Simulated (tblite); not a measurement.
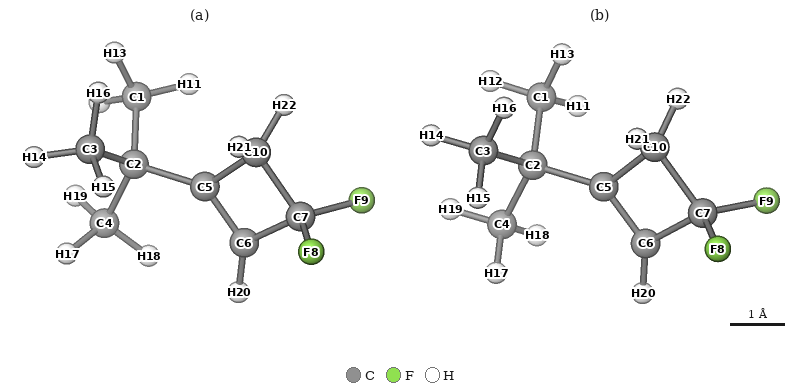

The structure of C8H12F2 before (left) and after (right) a relaxation, at one scale.

Style: ball-and-stick. Shown at a tilt.

Method: tblite, GFN2-xTB geometry optimisation, gas phase. 

Question: What changed between the two?

Answer: After 89 geometry steps the energy has fallen by 27.0 kcal/mol. The largest move after the best rigid fit is that of H13, 0.90 Å. Largest moves by element: H 0.90 Å, F 0.19 Å, C 0.14 Å. Among the contacts that change: C7–C10 1.489 → 1.545 Å, C5–C10 1.465 → 1.518 Å, C6–C7 1.451 → 1.501 Å, C1–C2 1.487 → 1.535 Å. Among the angles between lasting bonds that change: F8–C7–F9 114.3° → 105.1°, C2–C4–H19 104.5° → 110.3°, F8–C7–C10 109.7° → 115.3°. Groups turn about C1–C2 by about 40°, C2–C4 by about 40°, C2–C3 by about 25°. Cost: 0.74 s on 1 thread of Arm Neoverse V1, on a shared host.
